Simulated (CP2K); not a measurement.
# One shape, several levels: [AlF4]− (fluoroaluminate)

We compute a comparison of 4 runs (BLYP-D3(BJ)/DZVP-MOLOPT-SR-GTH, PBE/DZVP-MOLOPT-SR-GTH, PBE/TZV2P-MOLOPT-PBE-GTH, revPBE-D3(BJ)/TZV2P-MOLOPT-PBE-GTH) of [AlF4]− (fluoroaluminate). 

Program for the calculation: CP2K 2026.2.

1 further run of the same task is left out (it didn't finish).

## 1. Starting point

The species is [AlF4]− (5 atoms), meant as a singlet with charge -1. As SMILES, `[F][Al-]([F])([F])[F]`. The coordinates come from a PBE0-D4/def2-TZVPD relaxation.

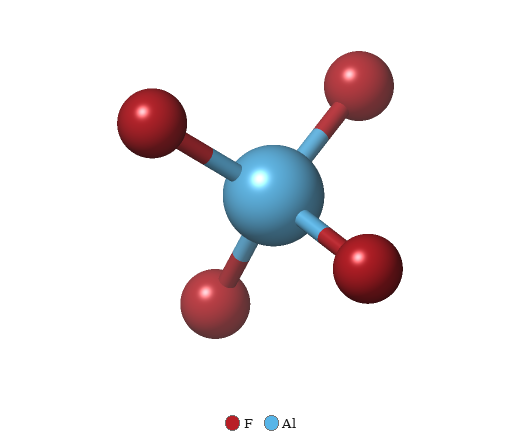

Viewed from a chosen angle; fluorine red, aluminium blue.

## 2. The energy at BLYP-D3(BJ)/DZVP-MOLOPT-SR-GTH (core potential) (run 1)

Input file mol.inp:

```
&GLOBAL
    PROJECT mol
    RUN_TYPE ENERGY
    PRINT_LEVEL MEDIUM
&END GLOBAL

&FORCE_EVAL
    METHOD QUICKSTEP
    &DFT
        BASIS_SET_FILE_NAME BASIS_MOLOPT
        POTENTIAL_FILE_NAME GTH_POTENTIALS
        CHARGE -1
        MULTIPLICITY 1
        &QS
            METHOD GPW
            EPS_DEFAULT 1.0E-10
        &END QS
        &MGRID
            CUTOFF 400
            REL_CUTOFF 50
            NGRIDS 4
        &END MGRID
        &POISSON
            PERIODIC NONE
            POISSON_SOLVER WAVELET
        &END POISSON
        &SCF
            SCF_GUESS ATOMIC
            EPS_SCF 1.0E-06
            MAX_SCF 40
            &OT ON
                MINIMIZER DIIS
                PRECONDITIONER FULL_ALL
            &END OT
            &OUTER_SCF
                EPS_SCF 1.0E-06
                MAX_SCF 10
            &END OUTER_SCF
        &END SCF
        &XC
            &XC_FUNCTIONAL BLYP
            &END XC_FUNCTIONAL
            &VDW_POTENTIAL
                POTENTIAL_TYPE PAIR_POTENTIAL
                &PAIR_POTENTIAL
                    TYPE DFTD3(BJ)
                    PARAMETER_FILE_NAME dftd3.dat
                    REFERENCE_FUNCTIONAL BLYP
                    R_CUTOFF 15
                &END PAIR_POTENTIAL
            &END VDW_POTENTIAL
        &END XC
        &PRINT
            &MOMENTS
                PERIODIC F
                REFERENCE COM
                MAX_MOMENT 1
            &END MOMENTS
            &MO_CUBES
                NLUMO 3
                NHOMO -1
                WRITE_CUBE F
            &END MO_CUBES
            &HIRSHFELD OFF
            &END HIRSHFELD
        &END PRINT
    &END DFT
    &SUBSYS
        &CELL
            ABC [angstrom] 12.8 12.8 12.8
            PERIODIC NONE
        &END CELL
        &COORD
            F     -0.101500    -0.294000     1.660000
            Al     0.000000     0.000000     0.000000
            F     -1.343000     0.895800    -0.496200
            F      0.034500    -1.469900    -0.831000
            F      1.409900     0.868100    -0.332800
        &END COORD
        &TOPOLOGY
            &CENTER_COORDINATES
            &END CENTER_COORDINATES
        &END TOPOLOGY
        &KIND F
            BASIS_SET DZVP-MOLOPT-SR-GTH-q7
            POTENTIAL GTH-BLYP-q7
        &END KIND
        &KIND Al
            BASIS_SET DZVP-MOLOPT-SR-GTH-q3
            POTENTIAL GTH-BLYP-q3
        &END KIND
    &END SUBSYS
&END FORCE_EVAL
```

Command:

```sh
$ OMP_NUM_THREADS=1 cp2k.psmp mol.inp > mol.out
```

Output:

```text
CP2K| version string:                                       CP2K version 2026.2
[...]
 GLOBAL| Method name                                                        CP2K
[...]
 GLOBAL| Run type                                                         ENERGY
[...]
 DFT| Spin restricted Kohn-Sham (RKS) calculation                            RKS
 DFT| Multiplicity                                                             1
[...]
 DFT| Charge                                                                  -1
[...]
 FUNCTIONAL| BECKE88:
 FUNCTIONAL| LYP:
[...]
 QS| Method:                                                                 GPW
[...]
 QS| Density cutoff [a.u.]:                                                200.0
[...]
 QS| Relative density cutoff [a.u.]:                                        25.0
[...]
                             - Atoms:                                          5
[...]
                             - Spherical basis functions:                     65
[...]
 Number of electrons:                                                         32
[...]
     1 OT DIIS     0.15E+00    9.9     0.15664043       -97.5884757001 -9.76E+01
[...]
     2 OT DIIS     0.15E+00    7.1     0.00000056       -99.4072701687 -1.27E-10
  *** SCF run converged in     2 steps ***
[...]
  Overlap energy of the core charge distribution:               0.00000000393782
  Self energy of the core charge distribution:               -264.20223529129777
  Core Hamiltonian energy:                                     74.36617234057827
  Hartree energy:                                             110.30292213235093
  Exchange-correlation energy:                                -19.86950001937170
  Dispersion energy:                                           -0.00462933494716
  Total energy:                                               -99.40727016874960
[...]
                     Mulliken Population Analysis
 #  Atom  Element  Kind  Atomic population                           Net charge
       1     F        1          7.532836                             -0.532836
       2     Al       2          1.865333                              1.134667
       3     F        1          7.534363                             -0.534363
       4     F        1          7.533152                             -0.533152
       5     F        1          7.534316                             -0.534316
 # Total charge                             32.000000                 -1.000000
[...]
  Dipole moment [Debye]
    X=  0.3479531E-02 Y= -0.5009889E-02 Z= -0.1940937E-02  Total=      0.0064010
[...]
 WARNING : did not converge in ot_eigensolver
 number of iterations          299  exceeded maximum
 current gradient / target gradient   2.5678838572978845E-005  /    1.0000000000000001E-005
[...]
 HOMO - LUMO gap [eV] :    8.668632
 ENERGY| Total FORCE_EVAL ( QS ) energy [hartree]            -99.407270168749605
[...]
```

Run time: 5.2 min. Hardware: 1 thread of Intel Xeon Platinum 8259CL at 2.50GHz (Skylake/Cascade Lake), shared host; peak memory 1.5 GiB.

## 3. The energy at PBE/DZVP-MOLOPT-SR-GTH (core potential) (run 2)

Input file run.inp:

```
&GLOBAL
   PROJECT_NAME run
   RUN_TYPE ENERGY
   PRINT_LEVEL MEDIUM
&END GLOBAL

&FORCE_EVAL
   METHOD QUICKSTEP
   &DFT
      BASIS_SET_FILE_NAME BASIS_MOLOPT
      POTENTIAL_FILE_NAME GTH_POTENTIALS
      CHARGE -1
      MULTIPLICITY 1
      &QS
         METHOD GPW
         EPS_DEFAULT 1.0E-10
      &END QS
      &MGRID
         CUTOFF 400
         REL_CUTOFF 50
         NGRIDS 4
      &END MGRID
      &POISSON
         PERIODIC NONE
         POISSON_SOLVER WAVELET
      &END POISSON
      &SCF
         SCF_GUESS ATOMIC
         EPS_SCF 1.0E-06
         MAX_SCF 80
         ADDED_MOS 3
         &DIAGONALIZATION
            ALGORITHM STANDARD
         &END DIAGONALIZATION
         &MIXING
            METHOD BROYDEN_MIXING
            ALPHA 0.4
            NBUFFER 4
         &END MIXING
      &END SCF
      &XC
         &XC_FUNCTIONAL PBE
         &END XC_FUNCTIONAL
      &END XC
      &PRINT
         &MOMENTS
            PERIODIC F
            REFERENCE COM
            MAX_MOMENT 1
         &END MOMENTS
         &MO ON
            ENERGIES T
            OCCUPATION_NUMBERS T
            NDIGITS 6
            &EACH
               QS_SCF 0
            &END EACH
            ADD_LAST NUMERIC
         &END MO
         &HIRSHFELD OFF
         &END HIRSHFELD
      &END PRINT
   &END DFT
   &SUBSYS
      &CELL
         ABC [angstrom] 12.8 12.8 12.8
         PERIODIC NONE
      &END CELL
      &COORD
         F      6.265050     6.393050     7.645500
         Al     6.366550     6.687050     5.985500
         F      5.023550     7.582850     5.489300
         F      6.401050     5.217150     5.154500
         F      7.776450     7.555150     5.652700
      &END COORD
      &KIND F
         BASIS_SET DZVP-MOLOPT-SR-GTH-q7
         POTENTIAL GTH-PBE-q7
      &END KIND
      &KIND Al
         BASIS_SET DZVP-MOLOPT-SR-GTH-q3
         POTENTIAL GTH-PBE-q3
      &END KIND
   &END SUBSYS
&END FORCE_EVAL
```

Command:

```sh
$ OMP_NUM_THREADS=1 cp2k.psmp -i run.inp > run.out 2>&1
```

Output:

```text
CP2K| version string:                                       CP2K version 2026.2
[...]
 GLOBAL| Method name                                                        CP2K
[...]
 GLOBAL| Run type                                                         ENERGY
[...]
 DFT| Spin restricted Kohn-Sham (RKS) calculation                            RKS
 DFT| Multiplicity                                                             1
[...]
 DFT| Charge                                                                  -1
[...]
 FUNCTIONAL| PBE:
 QS| Method:                                                                 GPW
[...]
 QS| Density cutoff [a.u.]:                                                200.0
[...]
 QS| Relative density cutoff [a.u.]:                                        25.0
[...]
                             - Atoms:                                          5
[...]
                             - Spherical basis functions:                     65
[...]
 Number of electrons:                                                         32
[...]
     1 NoMix/Diag. 0.40E+00   13.1     1.52863123       -99.4264317128 -9.94E+01
[...]
    21 Broy./Diag. 0.40E+00   11.7     0.00000092       -99.4041639557  6.07E-06
  *** SCF run converged in    21 steps ***
[...]
  Overlap energy of the core charge distribution:               0.00000000409622
  Self energy of the core charge distribution:               -262.89162672492898
  Core Hamiltonian energy:                                     74.20196391893499
  Hartree energy:                                             109.16484907457630
  Exchange-correlation energy:                                -19.87935022841388
  Total energy:                                               -99.40416395573536
[...]
                     Mulliken Population Analysis
 #  Atom  Element  Kind  Atomic population                           Net charge
       1     F        1          7.522831                             -0.522831
       2     Al       2          1.908028                              1.091972
       3     F        1          7.523018                             -0.523018
       4     F        1          7.523122                             -0.523122
       5     F        1          7.522999                             -0.522999
 # Total charge                             32.000000                 -1.000000
[...]
  Dipole moment [Debye]
    X=  0.7084423E-03 Y= -0.2358488E-03 Z= -0.8360792E-03  Total=      0.0011210
 ENERGY| Total FORCE_EVAL ( QS ) energy [hartree]            -99.404163955735356
[...]
```

Wall time 4 min (1 thread of Intel Xeon Platinum 8259CL at 2.50GHz (Skylake/Cascade Lake), shared host); peak memory 2.2 GiB.

Run 3 isn't shown in full; the table further down has it.

## 4. The energy at revPBE-D3(BJ)/TZV2P-MOLOPT-PBE-GTH (core potential) (run 4)

Input file qs.inp:

```
&GLOBAL
 PROJECT_NAME qs
 RUN_TYPE ENERGY
 PRINT_LEVEL MEDIUM
&END GLOBAL

&FORCE_EVAL
 METHOD Quickstep
 &DFT
  BASIS_SET_FILE_NAME BASIS_MOLOPT_UZH
  POTENTIAL_FILE_NAME POTENTIAL_UZH
  CHARGE -1
  &QS
   METHOD GPW
   EPS_DEFAULT 1.0E-10
  &END QS
  &MGRID
   CUTOFF 400
   REL_CUTOFF 50
   NGRIDS 4
  &END MGRID
  &POISSON
   PERIODIC NONE
   POISSON_SOLVER WAVELET
  &END POISSON
  &SCF
   SCF_GUESS ATOMIC
   EPS_SCF 1.0E-06
   MAX_SCF 150
   ADDED_MOS 3
   &DIAGONALIZATION
    ALGORITHM STANDARD
   &END DIAGONALIZATION
   &MIXING
    METHOD BROYDEN_MIXING
    ALPHA 0.3
    NBUFFER 8
   &END MIXING
  &END SCF
  &XC
   &XC_FUNCTIONAL
    &PBE
     PARAMETRIZATION REVPBE
    &END PBE
   &END XC_FUNCTIONAL
   &VDW_POTENTIAL
    POTENTIAL_TYPE PAIR_POTENTIAL
    &PAIR_POTENTIAL
     TYPE DFTD3(BJ)
     PARAMETER_FILE_NAME dftd3.dat
     REFERENCE_FUNCTIONAL revPBE
     R_CUTOFF 15
    &END PAIR_POTENTIAL
   &END VDW_POTENTIAL
  &END XC
  &PRINT
   &MOMENTS
    PERIODIC F
    REFERENCE COM
    MAX_MOMENT 1
   &END MOMENTS
   &MO ON
    ENERGIES T
    OCCUPATION_NUMBERS T
    NDIGITS 6
    &EACH
     QS_SCF 0
    &END EACH
    ADD_LAST NUMERIC
   &END MO
   &HIRSHFELD OFF
   &END HIRSHFELD
  &END PRINT
 &END DFT
 &SUBSYS
  &CELL
   ABC 12.8 12.8 12.8
   PERIODIC NONE
  &END CELL
  &COORD
   SCALED T
   F    0.48945703   0.49945703   0.59730469
   Al   0.49738672   0.52242578   0.46761719
   F    0.39246484   0.59241016   0.42885156
   F    0.50008203   0.40758984   0.40269531
   F    0.60753516   0.59024609   0.44161719
  &END COORD
  &KIND F
   BASIS_SET TZV2P-MOLOPT-PBE-GTH-q7
   POTENTIAL GTH-PBE-q7
  &END KIND
  &KIND Al
   BASIS_SET TZV2P-MOLOPT-PBE-GTH-q3
   POTENTIAL GTH-PBE-q3
  &END KIND
 &END SUBSYS
&END FORCE_EVAL
```

Command:

```sh
$ OMP_NUM_THREADS=1 cp2k.psmp qs.inp > qs.out
```

Output:

```text
CP2K| version string:                                       CP2K version 2026.2
[...]
 GLOBAL| Method name                                                        CP2K
[...]
 GLOBAL| Run type                                                         ENERGY
[...]
 DFT| Spin restricted Kohn-Sham (RKS) calculation                            RKS
 DFT| Multiplicity                                                             1
[...]
 DFT| Charge                                                                  -1
[...]
 FUNCTIONAL| PBE:
[...]
 QS| Method:                                                                 GPW
[...]
 QS| Density cutoff [a.u.]:                                                200.0
[...]
 QS| Relative density cutoff [a.u.]:                                        25.0
[...]
                             - Atoms:                                          5
[...]
                             - Spherical basis functions:                    145
[...]
 Number of electrons:                                                         32
[...]
     1 NoMix/Diag. 0.30E+00   11.1     1.91389341       -99.5121330855 -9.95E+01
[...]
    18 Broy./Diag. 0.30E+00    7.7     0.00000047       -99.5145996835  9.68E-06
  *** SCF run converged in    18 steps ***
[...]
  Overlap energy of the core charge distribution:               0.00000000407903
  Self energy of the core charge distribution:               -263.05489085199002
  Core Hamiltonian energy:                                     74.28177527623829
  Hartree energy:                                             109.24612412871180
  Exchange-correlation energy:                                -19.98244974329707
  Dispersion energy:                                           -0.00515849721179
  Total energy:                                               -99.51459968346975
[...]
                     Mulliken Population Analysis
 #  Atom  Element  Kind  Atomic population                           Net charge
       1     F        1          7.580729                             -0.580729
       2     Al       2          1.676378                              1.323622
       3     F        1          7.581049                             -0.581049
       4     F        1          7.580878                             -0.580878
       5     F        1          7.580966                             -0.580966
 # Total charge                             32.000000                 -1.000000
[...]
  Dipole moment [Debye]
    X=  0.1595095E-02 Y= -0.8016197E-03 Z= -0.1626287E-02  Total=      0.0024149
 ENERGY| Total FORCE_EVAL ( QS ) energy [hartree]            -99.514599683469754
[...]
```

Run time: 2.7 min. Hardware: 1 thread of Intel Xeon Platinum 8259CL at 2.50GHz (Skylake/Cascade Lake), shared host; peak memory 2.7 GiB.

## 5. The series

| run | level | core potential | iteration cap | energy (Eh) | HOMO energy (eV) | LUMO energy (eV) | HOMO–LUMO gap (eV) | wall time |
| --- | --- | --- | --- | --- | --- | --- | --- | --- |
| 1 | BLYP-D3(BJ)/DZVP-MOLOPT-SR-GTH (core potential) | GTH-BLYP | 40 | -99.407270 | -3.02 | 5.65 | 8.67 | 5.2 min |
| 2 | PBE/DZVP-MOLOPT-SR-GTH (core potential) | GTH-PBE | 80 | -99.404164 | -3.10 | 5.60 | 8.70 | 4 min |
| 3 | PBE/TZV2P-MOLOPT-PBE-GTH (core potential) | GTH-PBE | 30 | -99.417343 | -3.27 | 4.75 | 8.03 | 3.9 min |
| 4 | revPBE-D3(BJ)/TZV2P-MOLOPT-PBE-GTH (core potential) | GTH-PBE | 150 | -99.514600 | -3.18 | 4.89 | 8.08 | 2.7 min |

## 6. Results

| quantity | value |
| --- | --- |
| run 4: total energy | -99.51460 Eh |
| run 4: HOMO energy | -3.18 eV |
| run 4: LUMO energy | 4.89 eV |
| run 4: HOMO–LUMO gap (to an unbound level, set by the basis) | 8.08 eV |
| run 4: dispersion energy | -13.54 kJ/mol |

What this shows: The HOMO–LUMO gap runs from 8.03 eV (PBE/TZV2P-MOLOPT-PBE-GTH) to 8.70 eV (PBE/DZVP-MOLOPT-SR-GTH). The empty levels of an anion lie above zero and hang on the basis. Totals of different functionals can't be ranked against each other. All runs together took 16 min, the longest 5.2 min.
